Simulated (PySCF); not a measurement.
# doublet [CH2Br2]+: levels of theory compared

Wanted: a comparison of 6 runs (U-r2SCAN/def2-SVPD, UB2PLYP/def2-SVPD, UB3LYP/def2-SVPD, UBHLYP/def2-SVPD, UCAM-B3LYP/def2-SVPD, UM06-L/def2-SVPD) of doublet [CH2Br2]+. 

Program for the calculation: PySCF 2.14.0.

### Step 1. The molecule

The species is [CH2Br2]+ (5 atoms), meant as a doublet with charge +1. SMILES of the parent species: `BrCBr`. Geometry: relaxed at PBE0-D4/def2-TZVP. That shape belongs to the parent species and isn't relaxed for this state.

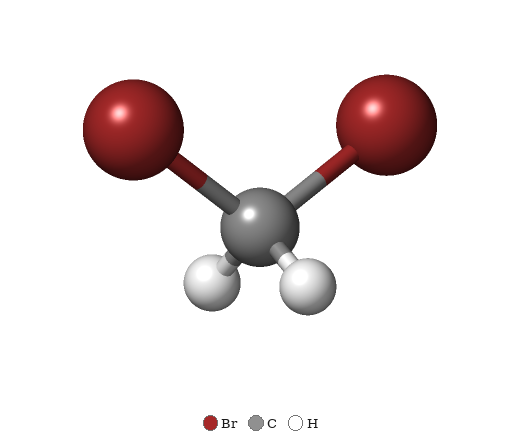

Viewed from a chosen angle; bromine red, carbon grey, hydrogen white.

### Step 2. The energy at U-r2SCAN/def2-SVPD (run 1)

Contents of input.py:

```python
from pyscf import gto, dft

mol = gto.M(
    atom='''
Br  -0.582370  -0.873340   1.500320
C   -0.105050   0.124070  -0.071970
Br   1.613500  -0.344140  -0.794330
H   -0.075830   1.173320   0.198040
H   -0.850250  -0.079900  -0.832070
''',
    max_memory=1860,
    charge=1,
    basis='def2-svpd',
    spin=1,
    verbose=3,
)

myscf = dft.UKS(mol, xc='r2scan')
myscf.grids.level = 5
myscf.conv_tol = 1e-10
myscf.kernel()
if not myscf.converged:
    myscf = myscf.newton().run(myscf.mo_coeff, myscf.mo_occ)

e_tot = myscf.e_tot
print('E = %.10f Eh' % e_tot)
```

The run is started by

```sh
$ OMP_NUM_THREADS=1 python input.py
```

Standard output:

```text
WARN: HOMO -0.299340159614309 >= LUMO -0.299340159614311

WARN: HOMO -0.499684144146072 >= LUMO -0.499142929053093

WARN: HOMO -0.497909469003158 >= LUMO -0.49714881332973

WARN: HOMO -0.494820673940252 >= LUMO -0.494554600102928

WARN: HOMO -0.494684744229502 >= LUMO -0.493908912054259

converged SCF energy = -5186.54748624495  <S^2> = 0.75157419  2S+1 = 2.0015736
E = -5186.5474862450 Eh
```

Wall time 2.5 min (1 thread of Arm Neoverse V2, shared host); peak memory 0.7 GiB.

### Step 3. The energy at UB2PLYP/def2-SVPD (run 2)

Contents of input.xyz:

```xyz
5
CH2Br2
Br    -0.582370    -0.873340     1.500320
C     -0.105050     0.124070    -0.071970
Br     1.613500    -0.344140    -0.794330
H     -0.075830     1.173320     0.198040
H     -0.850250    -0.079900    -0.832070
```

Contents of input.py:

```python
from pyscf import gto, dft, mp

molecule = gto.M(
    atom='input.xyz',
    charge=1,
    basis='def2-svpd',
    max_memory=1860,
    verbose=3,
    spin=1,
)

mf = dft.UKS(molecule, xc='0.53*HF + 0.47*B88, 0.73*LYP')
mf.grids.level = 5
mf.conv_tol = 1e-10
mf.kernel()
if not mf.converged:
    mf = mf.newton().run(mf.mo_coeff, mf.mo_occ)

pt = mp.MP2(mf, frozen=19).run()
e_final = mf.e_tot + 0.27 * pt.e_corr
print('PT2 part  %.8f' % (0.27 * pt.e_corr))
print(f'total energy: {e_final:.8f} hartree')
```

The run is started by

```sh
$ OMP_NUM_THREADS=1 python input.py
```

Standard output:

```text
WARN: HOMO -0.320198001140951 >= LUMO -0.320198001140949

converged SCF energy = -5185.5377692289  <S^2> = 0.75490616  2S+1 = 2.0049002
E(UMP2) = -5186.29477548934  E_corr = -0.757006260440047
E(SCS-UMP2) = -5186.24557061423  E_corr = -0.707801385335379
PT2 part  -0.20439169
total energy: -5185.74216092 hartree
```

Run time: 59 s. Hardware: 1 thread of Arm Neoverse V2, shared host; peak memory 0.68 GiB.

Runs 3 to 5 aren't shown in full; the table further down has their settings and results.

### Step 4. The energy at UM06-L/def2-SVPD (run 6)

Contents of run.py:

```python
from pyscf import gto, dft

mol = gto.M(
    atom='''
Br      -0.582370      -0.873340       1.500320
C       -0.105050       0.124070      -0.071970
Br       1.613500      -0.344140      -0.794330
H       -0.075830       1.173320       0.198040
H       -0.850250      -0.079900      -0.832070
''',
    verbose=3,
    charge=1,
    spin=1,
    basis='def2-svpd',
    max_memory=1860,
)

calc0 = dft.UKS(mol, xc='m06-l')
calc0.conv_tol = 1e-10
calc0.grids.level = 5
calc0.kernel()
if not calc0.converged:
    calc0 = calc0.newton().run(calc0.mo_coeff, calc0.mo_occ)

e_final = calc0.e_tot
print(f'total energy: {e_final:.8f} hartree')
```

The run is started by

```sh
$ OMP_NUM_THREADS=1 python run.py
```

Standard output:

```text
WARN: HOMO -0.530153892468098 >= LUMO -0.529229585525275

WARN: HOMO -0.495325409819904 >= LUMO -0.494546081227101

SCF not converged.
SCF energy = -5186.39812855681 after 50 cycles  <S^2> = 0.75501574  2S+1 = 2.0050095
converged SCF energy = -5186.39812856268  <S^2> = 0.75501578  2S+1 = 2.0050095
total energy: -5186.39812856 hartree
```

Wall time 3.1 min (1 thread of Arm Neoverse V2, shared host); peak memory 1 GiB.

### Step 5. The series

| run | level | frozen core orbitals | energy (Eh) | HOMO energy (eV) | LUMO energy (eV) | ⟨S²⟩ | wall time |
| --- | --- | --- | --- | --- | --- | --- | --- |
| 1 | U-r2SCAN/def2-SVPD | – | -5186.547486 | -13.51 | -13.33 | 0.752 | 2.5 min |
| 2 | UB2PLYP/def2-SVPD | 19 | -5185.742161 | -14.54 | -11.78 | 0.755 | 59 s |
| 3 | UB3LYP/def2-SVPD | – | -5186.640413 | -14.12 | -12.84 | 0.752 | 44 s |
| 4 | UBHLYP/def2-SVPD | – | -5186.523406 | -14.72 | -12.09 | 0.754 | 49 s |
| 5 | UCAM-B3LYP/def2-SVPD | – | -5186.796748 | -15.16 | -11.86 | 0.753 | 65 s |
| 6 | UM06-L/def2-SVPD | – | -5186.398129 | -13.45 | -13.20 | 0.755 | 3.1 min |

### Step 6. Results

| quantity | value |
| --- | --- |
| run 6: total energy | -5186.39813 Eh |
| run 6: HOMO energy (highest over α and β) | -13.45 eV |
| run 6: LUMO energy (lowest over α and β) | -13.20 eV |
| run 6: ⟨S²⟩ | 0.755 |

What this shows: Totals of different functionals can't be ranked against each other. All runs together took 9.2 min, the longest 3.1 min.
